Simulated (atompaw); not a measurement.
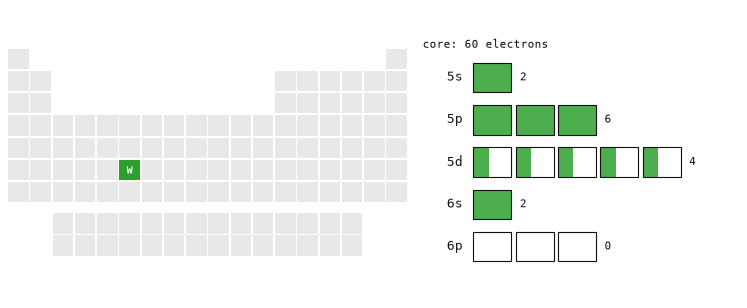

**Figure 1.** Left, the place of tungsten in the periodic table; right, the valence shells of the reference configuration: a box for each of the 2l + 1 orbitals, shaded by the share of the shell that is filled, with the electron count at the right.

Pseudopotential generation, with input and output: W

System: tungsten (W, Z = 74), core [Kr] 4d10 4f14, reference valence 5s2 5p6 5d4 6s2 6p0, valence charge 14.
Method: PAW (atompaw) potential, PBEsol, non-relativistic, made with atompaw 4.2.0.5.

## Key numbers

- outcome: generated
- cutoffs needed: 35 Ry and 60 Ry (the cutoffs, on a coarse ladder, from which the occupation-weighted sum of valence levels, in a spherical-Bessel basis at the reference potential, stays within 10 and 1 mRy of its value at 400 Ry); ghost states and empty shells don't enter this sum
- ghost test: no ghost state below the valence levels in the s, p, d, f channels (spherical-Bessel basis up to 400 Ry, 20 bohr box)
- lowest eigenvalue of the overlap operator S in a Bessel basis (separate test): 0.054 (p channel)
- overlap eigenvalues printed by atompaw (projector basis): 0.0609, 0.112, 1.97, 10.2, 31, 32.1
- share of each valence orbital outside the PAW sphere: 5s 0 %, 6s 71 %, 5p 1 %, 6p 90 %, 5d 17 %
- range over which the phases arctan(r u′/u) at the test radius agree within 0.05 rad (a looser test near the poles than one of phase shifts): s: over the whole range computed; p: over the whole range computed; d: up to about 2.4 Ry
- valence energy, all-electron and PAW: −714.3650 and −714.3650 Ry
- hardware: 1 CPU thread, shared host
- wall time: 1.1 s

## The input
```
W 74
GGA-PBESOL loggrid 2001 logderivrange -7 5 301
6 6 5 4 0 0
6 1 0
5 2 4
0 0 0
c
c
c
c
v
v
c
c
c
v
v
c
c
v
c
2
2.75 2.15 2.55 1.80
n
n
y
1.3
n
custom rrkj vanderbiltortho besselshape
bessel
1.95
2.00
1.50
2.20
2.75
2.75
```

The lines that ask for output files, and the closing END, are left off the end of the input.

Launched with:
```bash
atompaw < W.input > W.log
```

## The program's output
```
 Completed calculations for W (AE)

 Exchange-correlation type: GGA, Perdew-Burke-Ernzerhof modified (PBEsol)

 Radial integration grid is logarithmic
 r0 =   9.2376146E-05 h =   6.8358348E-03   n =      2001 rmax =   8.0000000E+01

 Non-relativistic calculation

 AEatom converged in  42 iterations
   nz     =  74.00
   delta  =       2.825711352348E-17

 All Electron Orbital energies:
  n  l      occupancy      energy
  1  0      2.0000000E+00 -4.6840489E+03
  2  0      2.0000000E+00 -7.6994996E+02
  3  0      2.0000000E+00 -1.7579180E+02
  4  0      2.0000000E+00 -3.5183940E+01
  5  0      2.0000000E+00 -4.7809759E+00
  6  0      2.0000000E+00 -3.5166918E-01
  2  1      6.0000000E+00 -7.3808906E+02
  3  1      6.0000000E+00 -1.6101211E+02
  4  1      6.0000000E+00 -2.9010975E+01
  5  1      6.0000000E+00 -2.9973397E+00
  6  1      0.0000000E+00 -1.0818660E-01
  3  2      1.0000000E+01 -1.3343455E+02
  4  2      1.0000000E+01 -1.7758194E+01
  5  2      4.0000000E+00 -4.2908106E-01
  4  3      1.4000000E+01 -3.0833811E+00

 Total energy
   Total                    :   -30574.24636387637656

 ---
 Completed calculations for W (SC)

 Exchange-correlation type: GGA, Perdew-Burke-Ernzerhof modified (PBEsol)

 Radial integration grid is logarithmic
 r0 =   9.2376146E-05 h =   6.8358348E-03   n =      2001 rmax =   8.0000000E+01

 Non-relativistic calculation

 SCatom converged in   1 iterations
   nz     =  74.00
   delta  =       2.900921706075E-19

 Valence Electron Orbital energies:
  n  l      occupancy      energy
   5  0      2.0000000E+00 -4.7809759E+00
   6  0      2.0000000E+00 -3.5166918E-01
   5  1      6.0000000E+00 -2.9973397E+00
   6  1      0.0000000E+00 -1.0818660E-01
   5  2      4.0000000E+00 -4.2908106E-01

 Total energy
   Total                    :   -30574.24636387659120
   Valence                  :     -714.36504676621246

 PAW parameters:
       lmax =            2
         rc =    2.7508987094793875
        irc =         1508
   rc_shape =    2.1507749952686330
    rc_vloc =    2.5516261370201683
    rc_core =    1.8005428120772022
   Vloc: truncated form - Vps(r)=A.sin(qr)/r for r<rc
   Projector type: RRKJ pseudization + Vanderbilt ortho.
   Bessel compensation charge shape zeroed at   2.1508E+00

 Number of basis functions     6
 No.   n  nodes  l      Energy         Cp coeff         Occ
  1    5    4    0   -0.4780976E+01 -0.3038580E+00  0.2000000E+01
  2    6    5    0   -0.3516692E+00 -0.2332021E+01  0.2000000E+01
  3    5    3    1   -0.2997340E+01 -0.6806379E+00  0.6000000E+01
  4    6    4    1   -0.1081866E+00 -0.3836210E+01  0.0000000E+00
  5    5    2    2   -0.4290811E+00  0.9279917E+00  0.4000000E+01
  6  999    3    2    0.1300000E+01  0.5611785E+01  0.0000000E+00

 Eigenvalues of overlap operator (in the basis of projectors):
    1        6.08966130E-02
    2        1.12029046E-01
    3        1.96546677E+00
    4        1.02225316E+01
    5        3.09953693E+01
    6        3.20759494E+01

 Orbital leakage outside PAW augmentation regions
   orb  is_core?  %out_of_sphere
   1 0    T           0.00
   2 0    T          -0.00
   3 0    T           0.00
   4 0    T           0.00
   5 0    F           0.17
   6 0    F          70.98
   2 1    T          -0.00
   3 1    T           0.00
   4 1    T           0.00
   5 1    F           0.74
   6 1    F          89.78
   3 2    T           0.00
   4 2    T           0.00
   5 2    F          16.67
   4 3    T           0.01

 Summary of PAW energies
   Total valence energy     :   -714.36504884903115
   Smooth energy            :     94.63539203321983
   One center               :   -809.00044088225093
   Smooth kinetic           :     45.59763157410279
   Vloc energy              :     53.77314330879771
   Smooth exch-corr         :    -19.64065309248009
   One-center xc            :   -585.44820083718275
```

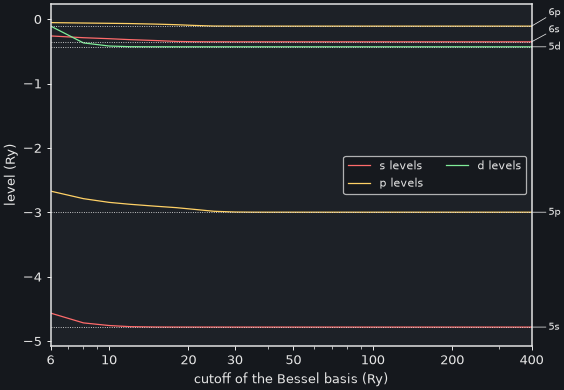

**Figure 2.** The pseudo-atom Hamiltonian at the reference potential is diagonalised in spherical Bessel functions (20 bohr box) up to the cutoff. Curves: the lowest levels of each channel that holds a bound state. Dotted lines: the all-electron valence levels.

- Ghost states: no ghost state below the valence levels in the s, p, d, f channels. The curves of the valence states settle on the dotted lines.
- All-electron valence levels: 5s: -4.8 Ry; 6s: -0.35 Ry; 5p: -3.00 Ry; 6p: -0.11 Ry; 5d: -0.43 Ry.

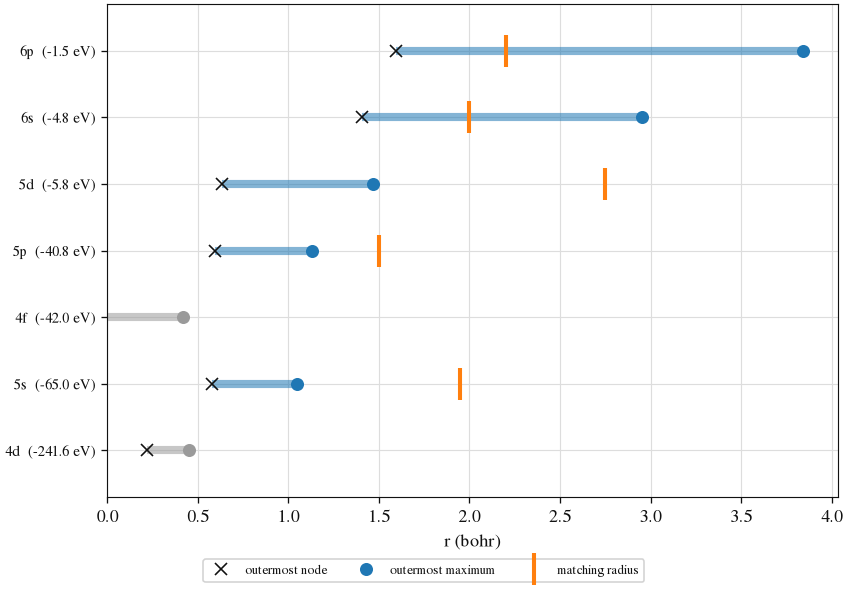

**Figure 3.** Outer shells of the all-electron reference atom: each bar runs from the outermost node (or the nucleus) to the outermost maximum of u(r); the tick is the radius chosen for the pseudo-wave. Shells without a tick have no pseudo-wave of their own. Levels, nodes and maxima are from ld1.x, non-relativistic.

- Radii against the shells: 5s: 1.95 bohr, outside the maximum; 5p: 1.50 bohr, outside the maximum; 5d: 2.75 bohr, outside the maximum; 6s: 2.00 bohr, between node and maximum; 6p: 2.20 bohr, between node and maximum.

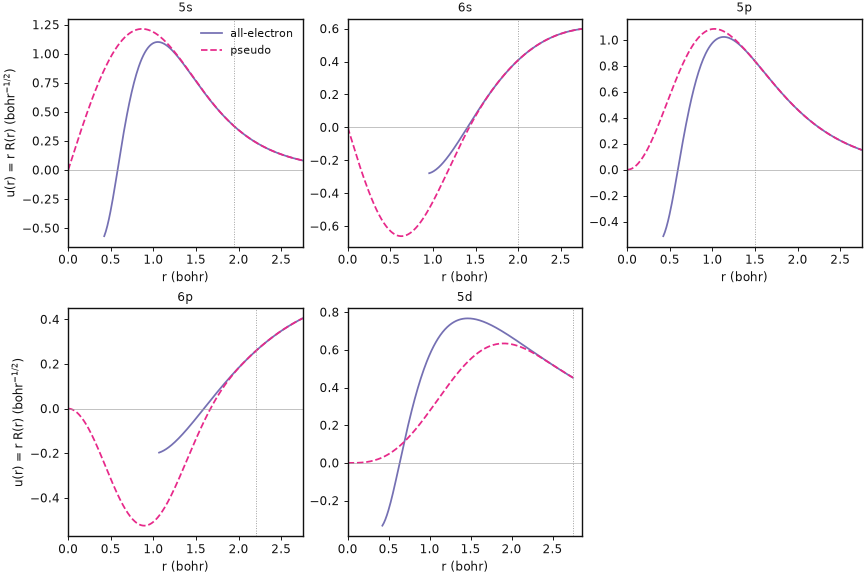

**Figure 4.** All-electron valence functions (solid) with their pseudo partners (dashed). Dotted lines mark the matching radii. The innermost oscillations of some all-electron curves aren't drawn. Pseudo-waves: 5s has no node; 6s has a node at about 1.4 bohr; 5p has no node; 6p has a node at about 1.7 bohr; 5d has no node. A node in 6s and 6p is allowed, since a lower shell of the same l is also in the valence.

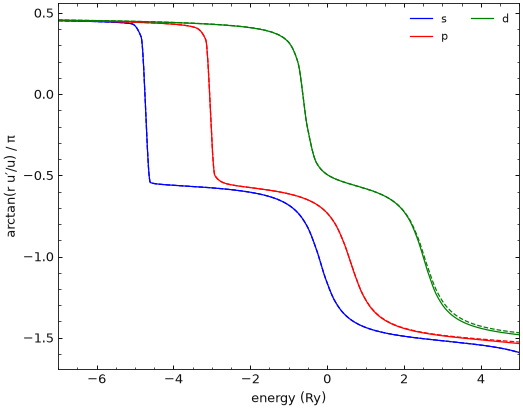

**Figure 5.** Unwrapped phase arctan(r u′/u) in units of π against energy, all-electron (solid) and pseudo (dashed); the pseudo phase is matched to the all-electron one at the reference energy. Here u = r R(r). A near-vertical step is a level narrower than the spacing of the points behind the curves.

- Range over which the phases agree within 0.05 rad: s: over the whole range drawn; p: over the whole range drawn; d: up to about 2.4 Ry.
- Ghost states: the plot shows none: the two phases stay within 0.09 rad of each other in all channels drawn. The separate test gives: no ghost state below the valence levels in the s, p, d, f channels.
- First channel to depart above its reference energy: the d channel: its phase error passes 0.05 rad 2.8 Ry above its reference energy, while s stays within 0.05 rad to the top of the range.
